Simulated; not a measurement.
# Thickness series of a ZrN/WSe2/HfN junction, part 4 of 6

Aim: the conductance of ZrN/WSe2/HfN junctions as the barrier thickens. The lower electrode is ZrN rock salt(111), the upper one HfN rock salt(111); the barrier is WSe2 2H layers (two layers in the relaxed core). In the first transport cell, after relaxation, the nearest pair of electrode and barrier is Zr–Se at 2.71 Å, along the normal, at the lower face and Hf–Se at 2.67 Å, along the normal, at the upper one. All share a net of side 3.253 Å, which strains the lower electrode by +0.0 %, the upper one by +1.6 % and the barrier by -1.4 %, against typed lattice constants near PBE's. The first steps treat the bulk electrodes alone.

PBE+D3(BJ) DFT, plane waves, PAW files (the session's first sound run).

So far. Step 4 (Relaxing the interfaces): The largest force component on a free atom ends at 0.0069 eV/Å. The work functions of the outer faces are 5.47 and 5.33 eV.

**5. Transmission over a wide range of energy**

This step: PBE DFT, plane waves, PAW files; ballistic transmission by layer matching between semi-infinite leads.

System of this step: ZrN/WSe2/HfN. The cell holds 36 atoms: 8 Zr, 14 N, 4 Se, 2 W and 8 Hf. Cell: a = 3.253 Å, b = 3.253 Å, c = 65.041 Å, α = 90.0°, β = 90.0°, γ = 120.0°. Regions: left electrode, 15 atoms (8 Zr and 7 N); barrier, 6 atoms (4 Se and 2 W); right electrode, 15 atoms (8 Hf and 7 N). Vacuum lies along c.

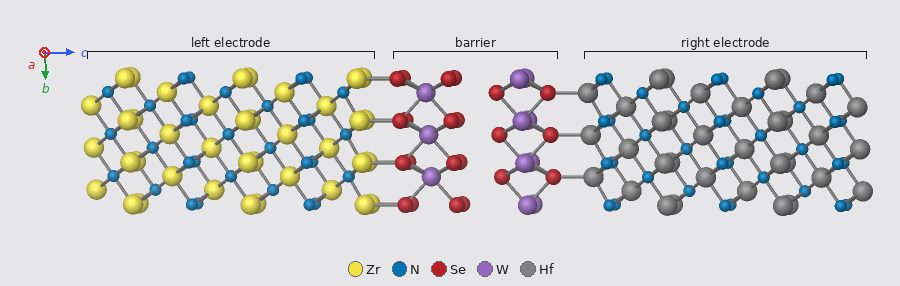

The cell of this step (zirconium yellow, nitrogen blue, selenium red, tungsten purple, hafnium grey). Bonds to atoms that aren't drawn are left out. 1×3×1 cells are drawn. Some periodic images of atoms are drawn too.

The relaxed core is set between ideal electrode layers (this cell holds 6 atomic planes between the electrodes; where that differs from the relaxed slab, whole periods were copied in or cut out without a new relaxation), which the solver continues as semi-infinite leads. A wide energy window on a coarse mesh (12×12) shows where the Fermi level lies against the barrier's bands; the projected density of states shows how far the metals' states reach in.

The input, input.yaml:

```yaml
crystal:
  lattice:
    - [3.253, 0.0, 0.0]
    - [-1.6265, 2.8171806385, 0.0]
    - [0.0, 0.0, 65.0411188461]
  atoms:
    - { symbol: Zr, position: [0.33333333, 0.66666667, 0.1076242249] }
    - { symbol: "N", position: [0.66666667, 0.33333333, 0.1277045358] }
    - { symbol: Zr, position: [0.0, 0.0, 0.1477848467] }
    - { symbol: "N", position: [0.33333333, 0.66666667, 0.1678651577] }
    - { symbol: Zr, position: [0.66666667, 0.33333333, 0.1879454686] }
    - { symbol: "N", position: [0.0, 0.0, 0.2080257795] }
    - { symbol: Zr, position: [0.33333333, 0.66666667, 0.2281060904] }
    - { symbol: "N", position: [0.66666667, 0.33333333, 0.2481864014] }
    - { symbol: Zr, position: [0.0, 0.0, 0.2682667123] }
    - { symbol: "N", position: [0.33333333, 0.66666667, 0.2883470232] }
    - { symbol: Zr, position: [0.66666667, 0.33333333, 0.3084273342] }
    - { symbol: "N", position: [0.0, 0.0, 0.3285076451] }
    - { symbol: Zr, position: [0.33333333, 0.66666667, 0.348587956] }
    - { symbol: "N", position: [0.66666667, 0.33333333, 0.368668267] }
    - { symbol: Zr, position: [0.0, 0.0, 0.3851184511] }
    - { symbol: Se, position: [0.0, 0.0, 0.4268245165] }
    - { symbol: W, position: [0.66666667, 0.33333333, 0.453252319] }
    - { symbol: Se, position: [0.0, 0.0, 0.4793276355] }
    - { symbol: Se, position: [0.66666667, 0.33333333, 0.5257292462] }
    - { symbol: W, position: [0.0, 0.0, 0.5518127172] }
    - { symbol: Se, position: [0.66666667, 0.33333333, 0.5782042375] }
    - { symbol: Hf, position: [0.66666667, 0.33333333, 0.6193063461] }
    - { symbol: "N", position: [0.0, 0.0, 0.6357459487] }
    - { symbol: Hf, position: [0.33333333, 0.66666667, 0.6554867046] }
    - { symbol: "N", position: [0.66666667, 0.33333333, 0.6752274604] }
    - { symbol: Hf, position: [0.0, 0.0, 0.6949682163] }
    - { symbol: "N", position: [0.33333333, 0.66666667, 0.7147089722] }
    - { symbol: Hf, position: [0.66666667, 0.33333333, 0.7344497281] }
    - { symbol: "N", position: [0.0, 0.0, 0.754190484] }
    - { symbol: Hf, position: [0.33333333, 0.66666667, 0.7739312399] }
    - { symbol: "N", position: [0.66666667, 0.33333333, 0.7936719957] }
    - { symbol: Hf, position: [0.0, 0.0, 0.8134127516] }
    - { symbol: "N", position: [0.33333333, 0.66666667, 0.8331535075] }
    - { symbol: Hf, position: [0.66666667, 0.33333333, 0.8528942634] }
    - { symbol: "N", position: [0.0, 0.0, 0.8726350193] }
    - { symbol: Hf, position: [0.33333333, 0.66666667, 0.8923757751] }
kpoints:
  mp_grid: { grid: [12, 12, 1] }
scf:
  occupations: { method: fermi_dirac, width: 0.1 }
  max_iter: 150
hamiltonian:
  xc: pbe
output:
  transmission:
    kmesh: [12, 12]
    e_range: [-3, 3]
    de: 0.1
    leads: [[6, 8], [28, 30]]
  dos: { projected: true, e_range: [-6, 5], de: 0.05 }
  write_potential: true
  write_density: true
  volumetric_format: npy
  elf: true
```

Run with:

```
$ dft run input.yaml --threads 4 --pin off --max-ram 10240MiB --backend cpu --events-out ev --progress --plain --runs-dir out
```

Numbers of over 12 decimals in the logs are rounded to 6 here.

What it wrote:

```text
[...]
Crystal: 36 atoms, lattice volume = 596.056 Å³
Basis set: ecut = 420 eV, 11869 PW (Γ)
Bands: 280, of which v1, the nominal top of the filled ones, is band 233 counted from 1 (232 counted from 0)
Symmetry: 6 space group operations
[...]
k-points: 19 of 144 (time reversal used)
[...]
SCF iter   1: F=—  HF=-207311.300028 eV  |F-HF|=—  |Δ(HF+E_count)|=         —  Δρ=1.08e-2  dr2=1.28e2  ethr=1.77e-3  ⟨swp⟩=6.9  Hψ=20430  notcnv=0  defer=69
[...]
SCF iter  12: F=-207310.861372 eV  HF=-207310.861372 eV  |F-HF|=2.72e-8  |Δ(HF+E_count)|=   2.50e-9  Δρ=8.46e-7  dr2=3.22e-8  ethr=2.15e-11  ⟨swp⟩=14.5  Hψ=20225  notcnv=0
SCF 1 converged in 12 iterations: F = -207310.861372 eV  dr2 = 3.22e-8
[...]
transmission: 114 of 1102 steps passed
transmission: 222 of 1102 steps passed
[...]
transmission: 1102 of 1102 steps passed
WARN: The output density's exchange-correlation potential varies sharply where the density is thin. Do not read a vacuum level from v_tot or v_xc, or from such a field of the output density. On a cell that repeats whose density bears no net charge and no dipole along the vacuum's axis use v_es (v_loc + v_h of the components); under efield.dipole_correction with no amplitude use v_es + v_field, which holds any externa [...]
SCF converged after 12 iterations
Free energy (F): -207310.861372 eV
[...]
Internal energy: -207310.357850 eV  (E = F + TS)
E sigma→0 (E₀):  -207310.609611 eV
Entropy (-TS):   -0.503522 eV (-13.987 meV/atom)
Fermi energy:    14.817313 eV
[...]
--- Band table (eV; the first three rows and the last of 19) ---
  k-point 0: bands = [... 229 lower, 14.6769, 14.6769, 14.7012, 14.7012, 14.7650, 14.7888, 14.8815, 15.0316, ... 43 higher]
  k-point 1: bands = [... 229 lower, 14.5937, 14.6429, 14.6785, 14.8187, 14.8442, 14.8922, 14.9474, 14.9532, ... 43 higher]
  k-point 2: bands = [... 229 lower, 14.2805, 14.5432, 14.5800, 14.9508, 14.9771, 15.0723, 15.1246, 15.2592, ... 43 higher]
  k-point 18: bands = [... 229 lower, 14.8675, 15.2396, 15.2438, 15.3595, 15.4125, 15.4735, 15.4882, 15.5737, ... 43 higher]
--- Transmission ---
  basis      : 85 plane waves across, 58 finite elements along
  points     : 19, standing for a mesh of 12 x 12
  energies   : 61 from -3.000000 to 3.000000 eV about the Fermi level, 0.100000 eV apart; the leads are filled to 0.000000 eV, and channels, transmission and decay are at 0.000000 eV
  crystal 0  : Zr1N1, at the sites [6, 8], period 2.6121 Å, over 18.28 Å; its Hamiltonian steps by up to 25.8 meV: too much for a lead, lay more layers or, if its atoms are ordered, name the step of that order
    offset         : up to 0.0000 Å between an atom of the period and one for which it stands
    channels       : 1.375000e0 a spin
    conductance    : none, the energies end too early or step too widely for 300 K: set another output.transmission.e_range or a lower de, or, where they end at an eighth of basis.ecutwfc, a higher one
    slowest decay  : 0.2917 /Å at (0.3333, 0.3333)
  crystal 1  : Hf1N1, at the sites [28, 30], period 2.5679 Å, over 17.98 Å; its Hamiltonian steps by up to 47.6 meV: too much for a lead, lay more layers or, if its atoms are ordered, name the step of that order
[...]
channels       : 1.291667e0 a spin
[...]
slowest decay  : 0.2458 /Å at (0.3333, 0.3333)
  junction   : crystal 0 to crystal 1, 17.31 to 47.64 Å
    transmission   : 9.856591e-2 a spin
[...]
```

The job ended after 6.1 min (4 threads of Arm Neoverse V1, shared host; peak memory 5.7 GiB).

In the SCF lines HF is the Harris–Foulkes energy and dr2 the Hartree energy of the density residual, in eV; the loop may stop once dr2 is under the threshold and the program's other checks hold. Hψ counts applications of the Hamiltonian.

Numbers from this step:

| Quantity | Value |
| --- | --- |
| free energy | -207310.8614 eV |
| Fermi energy | 14.82 eV |
| level to which the leads are filled | 0 eV from the Fermi level |
| transmission at the Fermi level (a spin, zone mean) | 0.09857 |
| channels of the lower lead | 1.375 |
| channels of the upper lead | 1.292 |
| potential step in the lower lead | 25.8 meV |
| potential step in the upper lead | 47.6 meV |

One spin. Table of transmission, zone mean by energy, zero at the Fermi level:

```tsv
energy (eV)	transmission, zone mean
-3.00	2.5e-5
-2.60	0.00877
-2.30	0.00224
-2.10	0.0663
-1.90	0.0436
-1.60	0.0332
-1.50	0.0722
-1.20	2.1e-4
-0.90	4.8e-4
-0.50	0.0668
-0.20	0.0703
0.00	0.0986
0.20	0.0932
0.50	0.0710
0.90	0.188
1.10	0.410
1.20	0.351
1.50	0.553
1.60	0.484
1.90	0.425
2.30	0.414
2.60	0.453
3.00	0.625
```

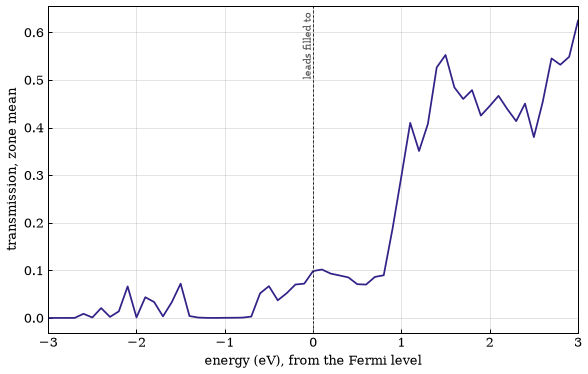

Transmission, zone mean against energy.

One spin. The open channels, zone mean by energy, zero at the Fermi level:

```tsv
energy (eV)	lower lead	upper lead
-3.000	0.167	0.125
-2.500	0.188	0.271
-2.000	0.396	0.438
-1.500	0.646	0.729
-1.000	0.812	0.812
-0.500	1.10	1.12
0.000	1.38	1.29
0.500	1.58	1.54
1.000	1.75	1.71
1.500	1.88	1.75
2.000	2.01	1.94
2.500	2.51	2.52
3.000	3.23	3.21
```

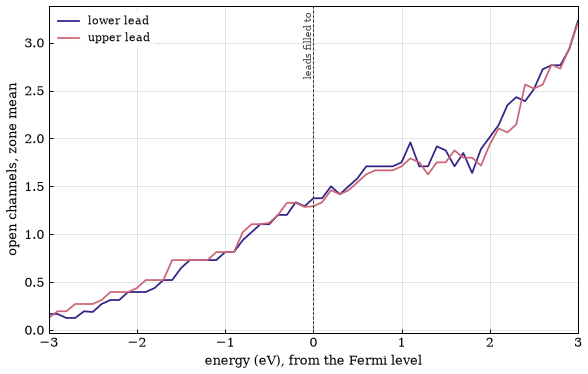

Open channels, zone mean against energy.

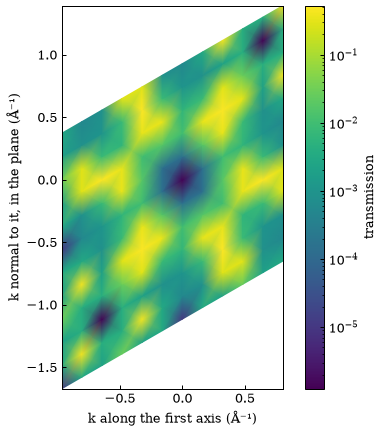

Transmission over k1 and k2. At 0.0000 eV from the Fermi level; zeros and values more than six decades under the largest are shown at that floor.

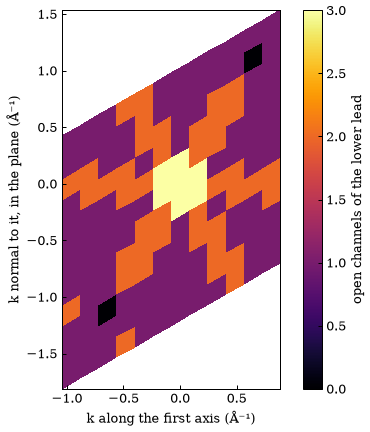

Open channels of the lower lead over k1 and k2. At 0.0000 eV from the Fermi level.

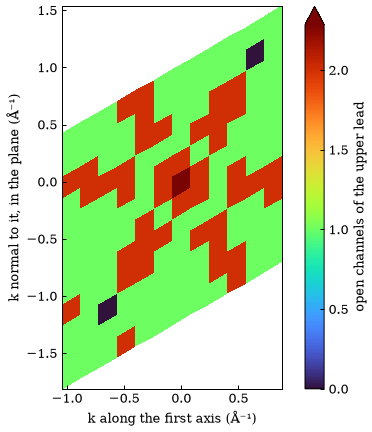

Open channels of the upper lead over k1 and k2. At 0.0000 eV from the Fermi level.

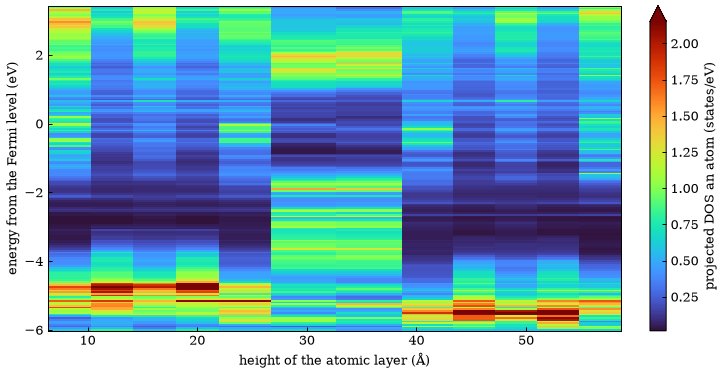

Projected DOS an atom over height of the atomic layer and energy from the Fermi level. Layers: Zr N Zr N Zr N Zr N Zr N Zr N Zr N Zr Se W Se Se W Se Hf N Hf N Hf N Hf N Hf N Hf N Hf N Hf; projections on atoms miss part of the total, and the computed bands can run out at the top of the range; a column is the mean of 3 neighbouring layers, the last of those left over.

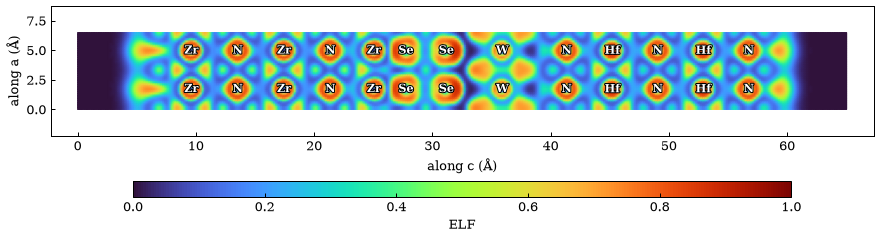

ELF in the ca plane at fractional y = 0.000, with atoms of Zr and N and Se and W and Hf within 0.2 Å of it. It is the smooth field of the valence electrons, not physical close to the nuclei. The map starts off the cell's origin, so that atoms lie inside it.

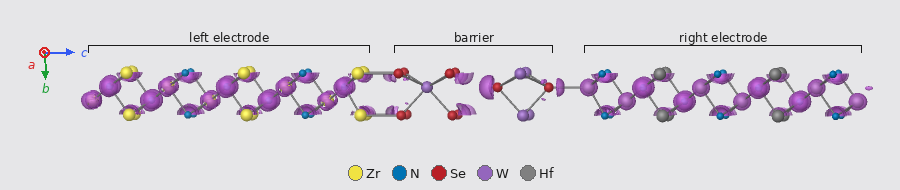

Surface of ELF = 0.8. Bonds to atoms that aren't drawn are left out.

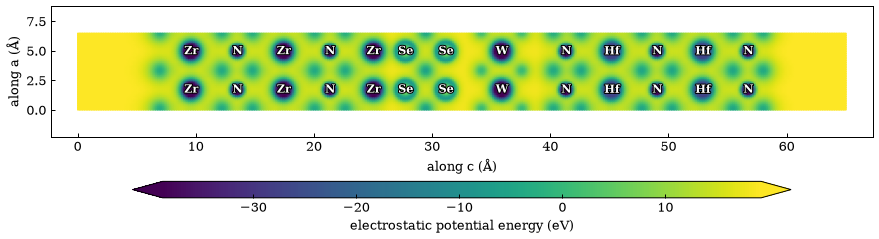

Electrostatic potential energy in the ca plane at fractional y = 0.000, with atoms of Zr and N and Se and W and Hf within 0.2 Å of it. With pseudopotentials it is smooth inside the atoms' cores, unlike the true potential. The map starts off the cell's origin, so that atoms lie inside it.

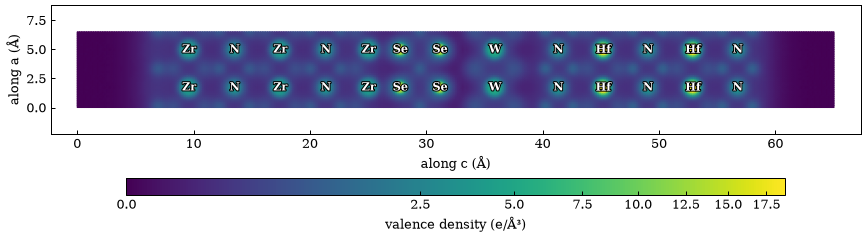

Valence density in the ca plane at fractional y = 0.000, with atoms of Zr and N and Se and W and Hf within 0.2 Å of it. It is the smooth field of the valence electrons, not physical close to the nuclei. The map starts off the cell's origin, so that atoms lie inside it. The colour scale is stretched toward low values.

At the Fermi level the transmission is 0.099, as a zone mean for one spin on this coarse mesh. At the Fermi level the layers of this cell's barrier hold from 0.090 to 0.48 states an eV and atom: none is empty there, through tails of the electrodes' states or through bands of its own. In the worse lead the potential repeats within 48 meV, which the program flags as too much for a lead, so G carries that doubt.

**6. Conductance, 36 atoms**

The conductance needs T(E) within ten thermal energies of the Fermi level, on steps under 1.5 kT, and a finer mesh (30×30), since the current can rest on few wavevectors.

input.yaml: that of step 5 with these lines changed.

```diff
@@ -51,10 +51,5 @@
   transmission:
-    kmesh: [12, 12]
-    e_range: [-3, 3]
-    de: 0.1
+    kmesh: [30, 30]
+    e_range: [-0.26, 0.27]
+    de: 0.0375
     leads: [[6, 8], [28, 30]]
-  dos: { projected: true, e_range: [-6, 5], de: 0.05 }
-  write_potential: true
-  write_density: true
-  volumetric_format: npy
-  elf: true
```

What it wrote:

```text
[...]
Crystal: 36 atoms, lattice volume = 596.056 Å³
Basis set: ecut = 420 eV, 11869 PW (Γ)
Bands: 280, of which v1, the nominal top of the filled ones, is band 233 counted from 1 (232 counted from 0)
Symmetry: 6 space group operations
[...]
k-points: 19 of 144 (time reversal used)
[...]
SCF iter   1: F=—  HF=-207311.300028 eV  |F-HF|=—  |Δ(HF+E_count)|=         —  Δρ=1.08e-2  dr2=1.28e2  ethr=1.77e-3  ⟨swp⟩=6.9  Hψ=20430  notcnv=0  defer=69
[...]
SCF iter  12: F=-207310.861372 eV  HF=-207310.861372 eV  |F-HF|=2.72e-8  |Δ(HF+E_count)|=   2.50e-9  Δρ=8.46e-7  dr2=3.22e-8  ethr=2.15e-11  ⟨swp⟩=14.5  Hψ=20225  notcnv=0
SCF 1 converged in 12 iterations: F = -207310.861372 eV  dr2 = 3.22e-8
[...]
transmission: 476 of 4732 steps passed
transmission: 952 of 4732 steps passed
[...]
transmission: 4732 of 4732 steps passed
SCF converged after 12 iterations
Free energy (F): -207310.861372 eV
[...]
Internal energy: -207310.357850 eV  (E = F + TS)
E sigma→0 (E₀):  -207310.609611 eV
Entropy (-TS):   -0.503522 eV (-13.987 meV/atom)
Fermi energy:    14.817313 eV
[...]
--- Band table (eV; the first three rows and the last of 19) ---
  k-point 0: bands = [... 229 lower, 14.6769, 14.6769, 14.7012, 14.7012, 14.7650, 14.7888, 14.8815, 15.0316, ... 43 higher]
  k-point 1: bands = [... 229 lower, 14.5937, 14.6429, 14.6785, 14.8187, 14.8442, 14.8922, 14.9474, 14.9532, ... 43 higher]
  k-point 2: bands = [... 229 lower, 14.2805, 14.5432, 14.5800, 14.9508, 14.9771, 15.0723, 15.1246, 15.2592, ... 43 higher]
  k-point 18: bands = [... 229 lower, 14.8675, 15.2396, 15.2438, 15.3595, 15.4125, 15.4735, 15.4882, 15.5737, ... 43 higher]
--- Transmission ---
  basis      : 85 plane waves across, 52 finite elements along
  points     : 91, standing for a mesh of 30 x 30
  filling    : by the input's occupations and mesh, since the crystals that have channels conduct as metals do. If one of these is a semiconductor, that mesh has misplaced its level
[...]
filled         : 13.2 meV under the level at which it is neutral
    channels       : 1.373333e0 a spin
    conductance    : 1.1590e15 S/m² at 300 K; may be off by some 0.0 % by where its bands' edges are placed, 2.5 % from the k-mesh, 0.5 % from the distance to neutral
    slowest decay  : 0.2910 /Å at (0.3333, 0.3333)
[...]
filled         : 11.7 meV under the level at which it is neutral
    channels       : 1.373333e0 a spin
[...]
slowest decay  : 0.2450 /Å at (0.3333, 0.3333)
  junction   : crystal 0 to crystal 1, 17.31 to 47.64 Å
    transmission   : 1.008041e-1 a spin
    conductance    : 8.5045e13 S/m² at 300 K (8.3174e13 on every other point, 8.5678e13 on every other energy)
    error estimate : 0.7 % from the energy spacing and 0.0 % from band edges of the leads and from resonances (wavevectors taken as independent; lower de), 7.4 % from the k-mesh, 49.8 % from the steps of its leads' Hamiltonians or their offsets (lay more layers), 0.3 % from the distance to neutral
    resistance     : 1.0893e-2 Ω µm² beyond half of each lead's own
```

Run time: 6.1 min. Hardware: 4 threads; peak memory 4.8 GiB.

This step gave:

```yaml
transmission_at_the_fermi_level_a_spin_zone_mean: 0.1008
channels_of_the_lower_lead: 1.373
channels_of_the_upper_lead: 1.373
ballistic_conductance_of_the_lower_lead: 1.16e15 S/m²
ballistic_conductance_of_the_upper_lead: 1.15e15 S/m²
junction_conductance: 8.50e13 S/m²
error_estimates_by_source_in_the_log_s_order: 0.7, 0, 7.4, 49.8, 0.3 %
resistance_area_product_beyond_the_leads: 0.01089 Ω um²
```

One spin. The transmission, zone mean by energy, zero at the Fermi level:

```tsv
energy (eV)	transmission, zone mean
-0.260	0.0460
-0.223	0.0529
-0.185	0.0635
-0.147	0.0744
-0.110	0.0845
-0.072	0.0935
-0.035	0.100
0.003	0.101
0.040	0.102
0.077	0.0971
0.115	0.0934
0.152	0.0938
0.190	0.0840
0.228	0.0806
0.265	0.0817
```

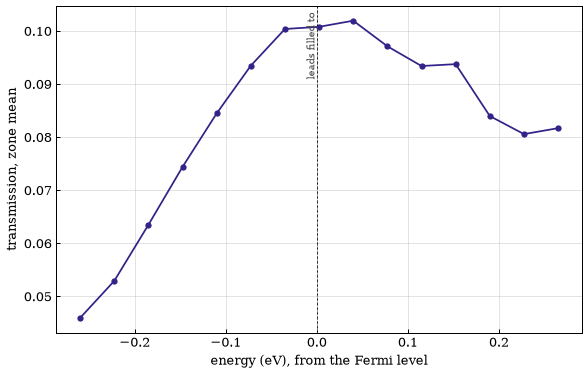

Transmission, zone mean, plotted against energy.

One spin. Table of open channels, zone mean by energy, zero at the Fermi level:

```tsv
energy (eV)	lower lead	upper lead
-0.260	1.23	1.25
-0.223	1.27	1.27
-0.185	1.27	1.26
-0.147	1.27	1.29
-0.110	1.27	1.31
-0.072	1.31	1.33
-0.035	1.35	1.35
0.003	1.37	1.37
0.040	1.39	1.38
0.077	1.41	1.38
0.115	1.45	1.39
0.152	1.45	1.41
0.190	1.45	1.41
0.228	1.49	1.43
0.265	1.5	1.47
```

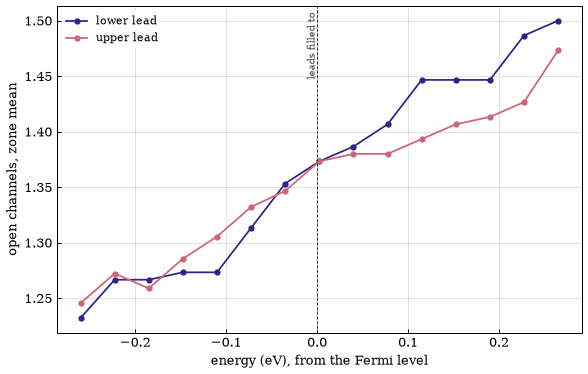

Open channels, zone mean, plotted against energy.

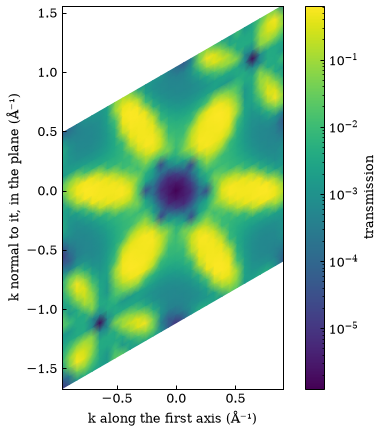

Transmission over k1 and k2. At 0.0025 eV from the Fermi level; zeros and values more than six decades under the largest are shown at that floor.

G = 8.5e13 S/m² (1/G = 0.0118 Ω µm²). The largest error estimate is 50 %, from the leads' potential steps. In the worse lead the potential repeats within 48 meV, which the program flags as too much for a lead, so G carries that doubt. By hand, Landauer's formula with T at one energy: G = (e²/h) ΣT / A = 3.874e-5 S × 0.202 / 9.164 Å² = 8.5e13 S/m², with T summed over both spins. The printed value averages T over the Fermi window and is 1.00 times this.

(Part 4 of 6 ends here.)

[Logs are printed without paths, hosts, clocks, repeated set-up lines and the standing remarks that a program may print on its own settings, such as how far it seeks lower states.]

[Hosts, paths, dates, database ids (printed as entryN), source tags and the programs' standing remarks are cut or masked in the printed files.]
